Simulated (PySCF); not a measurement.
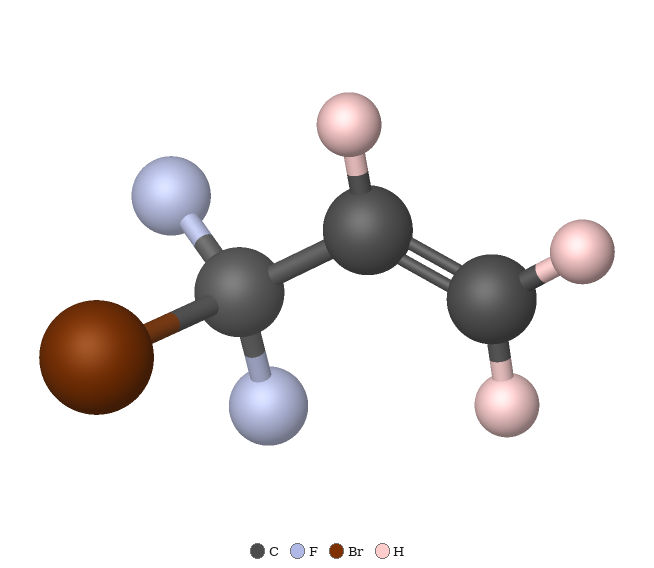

Rendered structure (ball-and-stick style). Double and triple bonds are drawn as two and three sticks.

Computed geometry: GFN2-xTB optimisation. No frequency run is at hand to confirm it as a minimum.

Describe the molecule.

It has 9 atoms: 3 carbon, 3 hydrogen, 1 bromine and 2 fluorine (C3H3BrF2). Its SMILES string is `C=CC(F)(F)Br`. It has no ring. Among its groups: alkene, C–F bond, C–Br bond. The point group is C1. Coordination: 2 C trigonal planar; 1 C tetrahedral.

The parts below concern this one geometry. Atoms keep their numbers from picture to picture.

### Shape

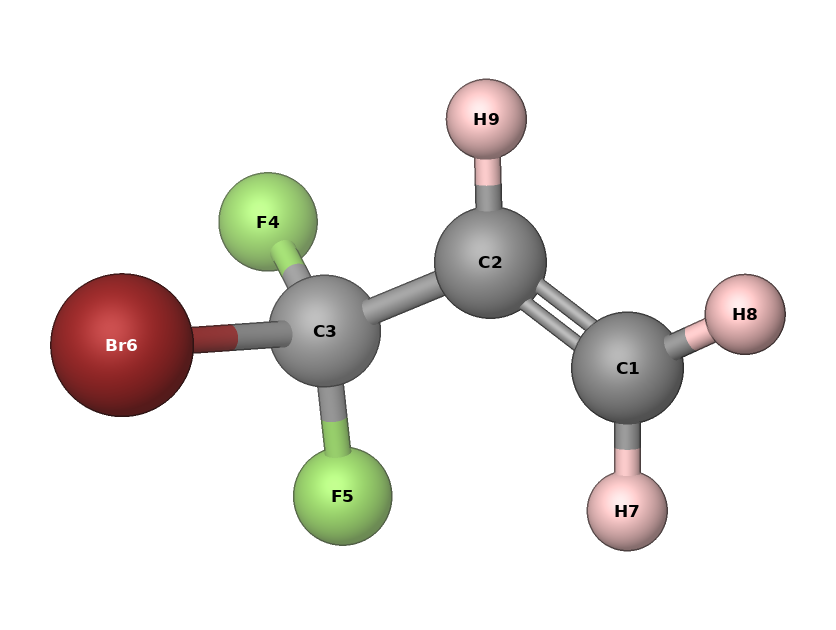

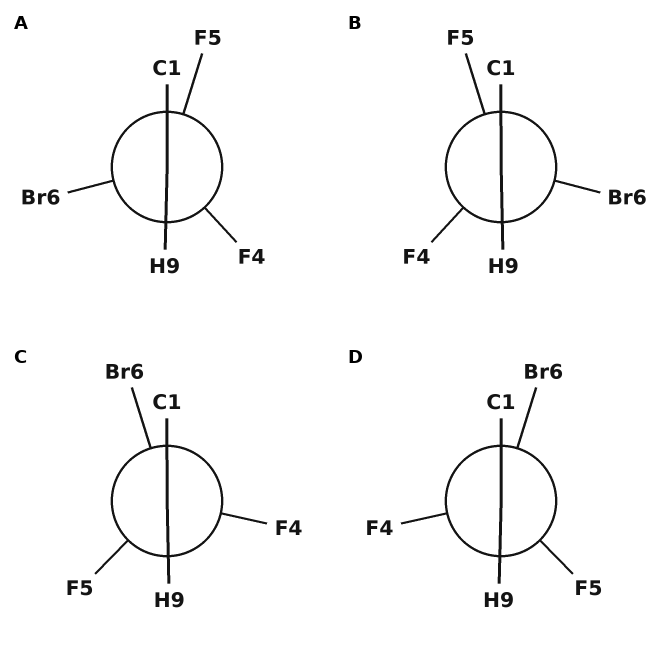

Depth is shown by fading: the farther an atom, the more it takes the colour of the background. Bonds that would overlap in a projection are set slightly apart. No frequency run is at hand to confirm it as a minimum.

**Which Newman projection shows the view along C2–C3, with C2 in front?**

B. The torsion angle C1–C2–C3–Br6 is 104°, anticlinal.

### NMR shielding

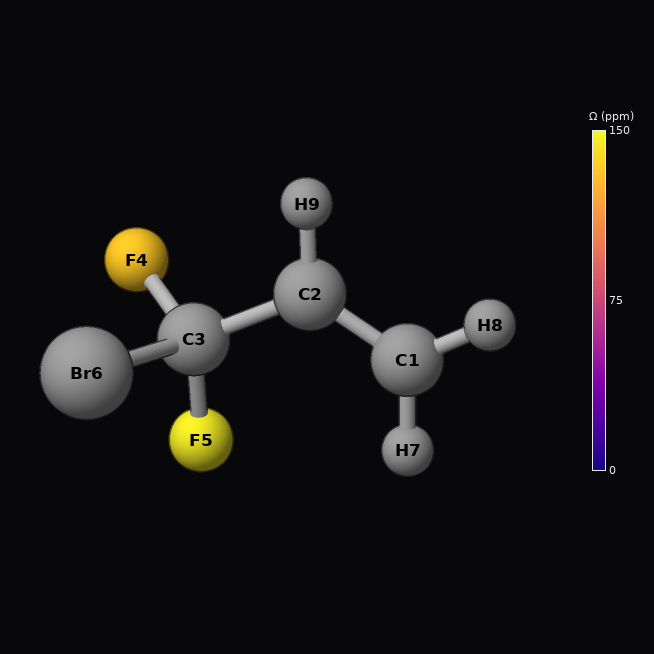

The F atoms are coloured by the span of their shielding tensor. No frequency run is at hand to confirm it as a minimum. Method: GIAO PBE0/pcSseg-1 NMR shielding, non-relativistic, gas phase (PySCF 2.14.0). Principal shieldings σ11 ≤ σ22 ≤ σ33, span Ω = σ33 − σ11, skew κ = 3(σiso − σ22)/Ω.

Give the shielding tensors of the F atoms.

```
atom    σ11    σ22    σ33   σiso      Ω      κ
  F4  144.7  247.8  277.5  223.3  132.8  −0.55
  F5  163.2  247.9  308.6  239.9  145.4  −0.16
```

Shieldings and span in ppm.

### Electronic properties

No frequency run is at hand to confirm it as a minimum. Level of theory: B3LYP/pcJ-1 (pcSseg-1 on Br), gas phase (PySCF 2.14.0).

**What is the dipole moment?**

2.41 D.

**Estimate the HOMO energy (Kohn–Sham orbital).**

−7.89 eV.

**What is the HOMO–LUMO gap?**

6.24 eV.

### Spin–spin coupling

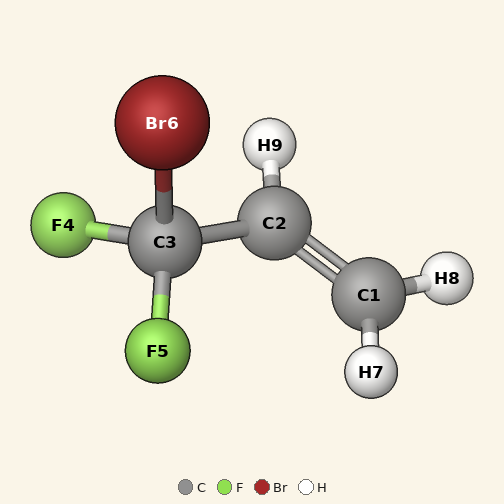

No frequency run is at hand to confirm it as a minimum. Method: B3LYP/pcJ-1 (pcSseg-1 on Br) indirect spin-spin coupling, non-relativistic, gas phase (PySCF 2.14.0). Isotopes: 13C, 19F, 1H.

Give the spin–spin coupling constants of these pairs, with the number of bonds between them: C1/C2, C1/H8, C2/C3, C3/F4, C3/F5, C1/H9, C2/H8, C3/H9, H7/H8, C1/F4, C1/F5, F4/H9, F5/H9, H7/H9.

```
  pair  bonds apart  J (Hz)
C1, C2            1    84.3
C1, H8            1   170.1
C2, C3            1    69.5
C3, F4            1  −377.2
C3, F5            1  −383.1
C1, H9            2    −0.5
C2, H8            2     0.6
C3, H9            2     7.4
H7, H8            2    −0.8
C1, F4            3     7.0
C1, F5            3     6.0
F4, H9            3     3.3
F5, H9            3    16.2
H7, H9            3    19.0
```

Density functionals are unreliable for couplings to fluorine, so those rows may be far off.

The geometry is semi-empirical. Around Br such bond lengths and angles can be off by a tenth of an ångström or more and by several degrees, and values that hang on the shape move with them.

Of two timed runs behind this (inputs of 9 atoms), the shorter needed 14 s of wall time and the longer 59 s, on one thread (processor not recorded). For example: PBE0/pcSseg-1 NMR shielding, 14 s.
